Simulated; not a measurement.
# Relaxing 50B₂O₃–25SiO₂–12CaO–12Na₂O (mol %) glass with density-functional theory

A 50B₂O₃–25SiO₂–12CaO–12Na₂O (mol %) glass at 2.28 g/cm³. 62 atoms were melted at 3000 K with Guillot and Sator's pair potential (2007) with the boron terms of Wang and co-workers (2018) and cooled to 300 K at 20 K/ps. After that cell and atoms were relaxed with PBEsol, which took the density from 2.28 to 2.44 g/cm³. The plots compare the cell that the potential left with the relaxed one, as smoothed shares.

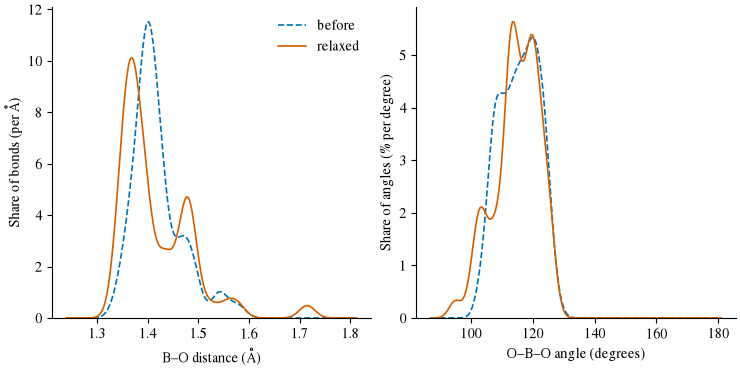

The mean B–O bond goes from 1.420 to 1.416 Å, and its spread from 0.049 to 0.071 Å. The O–B–O angles average 115.7° before and 114.8° after, with standard deviations of 6.1° and 7.1°. The relaxation frees 120 meV per atom; the start was a snapshot at 300 K, so about 39 meV of it is heat, and part of the first spread is thermal motion. One of the 16 B atoms ends with another number of O neighbours.

Unless a measurement is named, the values are calculated.

Measured cost of the runs behind these results (PBEsol, Na2CaSi2B8O18, 62 atoms, k-mesh 1×1×1, cutoff 420 eV), all on 4 threads of Arm Neoverse V1, shared host:

| run | wall time |
| --- | --- |
| SCF | 4.7 s |
| cell relaxation | 4.2 min |
